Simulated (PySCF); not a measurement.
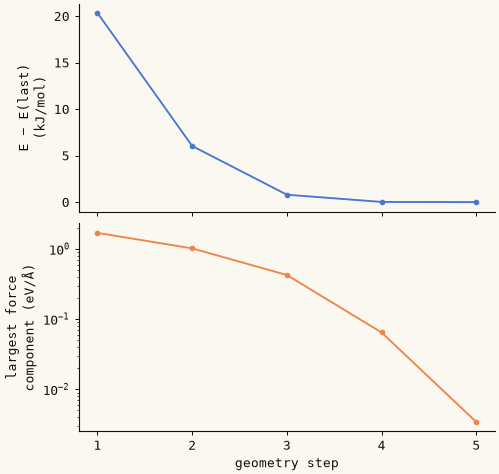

History of a geometry optimisation. The start has point group D∞h, which is kept. A held symmetry can leave a saddle point.

System: FTa2 molecule (charge +1).
Method: RKS-based PBE0, F def2-TZVP, Ta def2-TZVP with ECP60; non-relativistic Hamiltonian with scalar-relativistic core potentials; density fitting (PySCF 2.14.0).

**How did the optimisation end?**

The optimisation met its thresholds at geometry 5, counting the start as the first. The energy fell by about 20 kJ/mol from the first step to the last. The largest force component goes from about 1.7 eV/Å at the start to 3 × 10⁻³ eV/Å at the end.

Run time: the PySCF run behind this (3 atoms in its input) took 16 s on 4 threads (processor not recorded).
